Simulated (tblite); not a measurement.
**AlBr$_{3}$: single-point calculation**

System: AlBr$_{3}$, SMILES [Br][Al]([Br])[Br].
Method: GFN1-xTB, R-SCC (tblite 0.8.0).

The geometry comes from this level: GFN2-xTB.

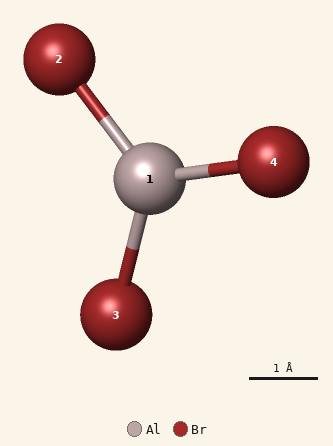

The structure (ball-and-stick view, seen at a tilt; atoms are numbered from 1 in the order of the input). Sticks mark near contacts. Bond lengths as drawn: Al–Br 2.25 Å.

Key numbers:

| quantity | value |
| --- | --- |
| outcome | converged |
| total energy | −13.147596 hartree |
| largest force | 1.151 eV/Å |
| dipole moment | 0.00 D |
| hardware | 1 thread of Arm Neoverse V1, 24 GiB of memory available, shared host |
| peak memory | 0.069 GiB |

Notes:

Settings chosen away from the usual ones: electronic_temperature. These settings are looser than, or depart from, a standard set-up, so the numbers are not reference values for this system.

The input (calc.py):
```python
"""GFN1-xTB single point with ASE"""
import json
import numpy as np
from ase import Atoms
from ase.units import Bohr
from tblite.ase import TBLite
from ase.units import Hartree
from ase.units import Debye

system = Atoms(["Al", "Br", "Br", "Br"], positions=Bohr * np.array([
    [-0.000019, -0.000888, 0.000019],
    [4.242246, -0.050777, 0.024623],
    [-2.074938, 3.699706, -0.032617],
    [-2.167270, -3.648041, 0.007956],
]))
start = system.get_positions()

system.calc = TBLite(method="GFN1-xTB", charge=0, electronic_temperature=8000)
print(f"Energy: {system.get_potential_energy() / Hartree:.6f} Eh")
print(f"Dipole: {np.linalg.norm(system.get_dipole_moment()) / Debye:.4f} D")
print("Charges:", np.round(system.get_charges(), 4))
json.dump(dict(energy=system.get_potential_energy(), forces=system.get_forces().tolist(), dipole=system.get_dipole_moment().tolist(), charges=system.get_charges().tolist(),
               symbols=system.get_chemical_symbols(), start=start.tolist(), final=system.positions.tolist()), open("results.json", "w"))
```

Launched with:
```bash
python calc.py
```

Log:
```
------------------------------------------------------------
  cycle        total energy    energy error   density error
------------------------------------------------------------
      1     -13.12251807214  -1.3167882E+01   3.9091652E-01
      2     -13.14550430714  -2.2986235E-02   2.0362085E-01
      3     -13.14485516903   6.4913810E-04   9.9825637E-02
      4     -13.14755664523  -2.7014762E-03   5.1391806E-03
      5     -13.14759588713  -3.9241902E-05   2.7722425E-04
      6     -13.14759599992  -1.1279099E-07   1.0918036E-04
      7     -13.14759601051  -1.0595009E-08   8.6588335E-05
      8     -13.14759602055  -1.0032940E-08   4.3729175E-07
------------------------------------------------------------

 total:                                   0.004 sec
Energy: -13.147596 Eh
Dipole: 0.0040 D
Charges: [ 0.2169 -0.0723 -0.0723 -0.0723]
```

Run time: the tblite run behind this (4 atoms in its input) took 0.2 s (wall time) on one thread of Arm Neoverse V1. The machine was shared, so the time is rough.
